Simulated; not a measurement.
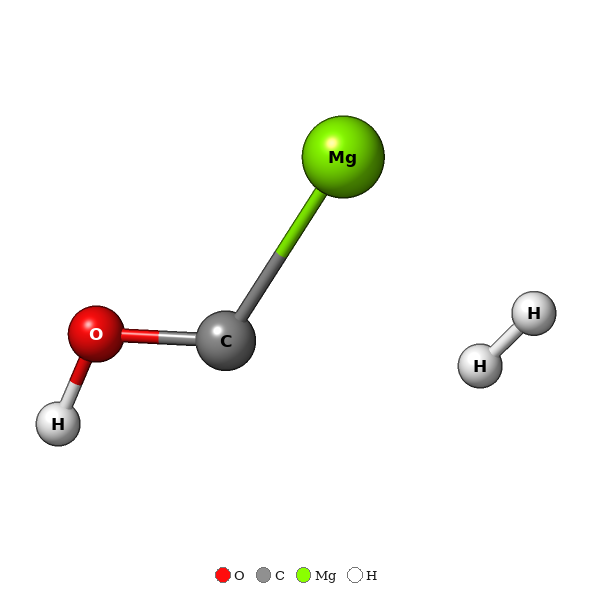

Rendered structure (ball-and-stick style). Every bond is drawn as one stick, whatever its order.

State: charge +1, singlet. The geometry was computed by an optimisation with PBE0-D4/def2-TZVP. No frequency run is at hand to confirm it as a minimum.

Question: Which formula does it have?

Answer: CH₃MgO⁺, 6 atoms: 1 carbon, 3 hydrogen, 1 magnesium and 1 oxygen. Judged by distances it falls into 2 fragments: CHMgO, H2.

Question: How many atoms are distinct by symmetry?

Answer: 6: 1 O, 1 C, 1 Mg, 1 H, 1 H, 1 H.

Question: How many bonds of each kind are drawn?

Answer: 1 C–O, 1 C–Mg, 1 O–H, 1 H–H. Sticks follow a distance rule.

The PBE0-D4/def2-TZVP run behind this (6 atoms in its input) needed 37 s of wall time on 2 threads of Intel Xeon Platinum 8259CL. The host was shared, so the time is rough. The program was a development build.
